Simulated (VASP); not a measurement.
# Structure of In₃GaN₄

In₃GaN₄, monoclinic, space group Pm (No. 6); a = 5.543 Å, b = 3.409 Å, c = 5.938 Å and β = 90.1°. This is the relaxed structure, by LDA in VASP.

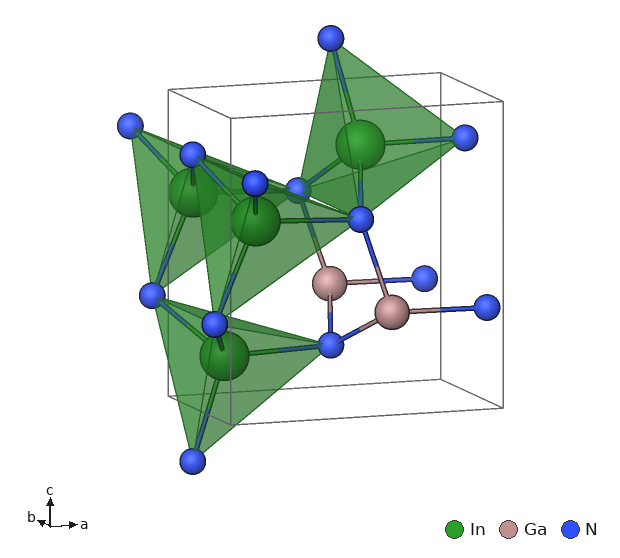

The In atoms sit inside the shaded polyhedra. Thin lines mark the conventional cell. Atoms beyond the cell are drawn where they complete the neighbours of those inside.

Around each In lie four N, at the corners of a tetrahedron, 2.10–2.18 Å away. Each Ga has four N neighbours, 1.93–2.01 Å away, at the corners of a tetrahedron. The InN₄ tetrahedra share corners with one another. The GaN₄ tetrahedra share corners with one another. The bonds link all atoms into one three-dimensional net.

The conventional cell holds 1 formula unit in 112.2 Å³, which makes a density of 6.96 g/cm³. This arrangement was built for the calculation; it isn't taken from a measured crystal.

Cost of the run (VASP, cell relaxation, LDA, In3GaN4, 8 atoms, k-mesh 10×10×6, cutoff 560 eV): 14 min of wall time on 16 MPI ranks of Intel Xeon 6975P-C (Granite Rapids), shared host.
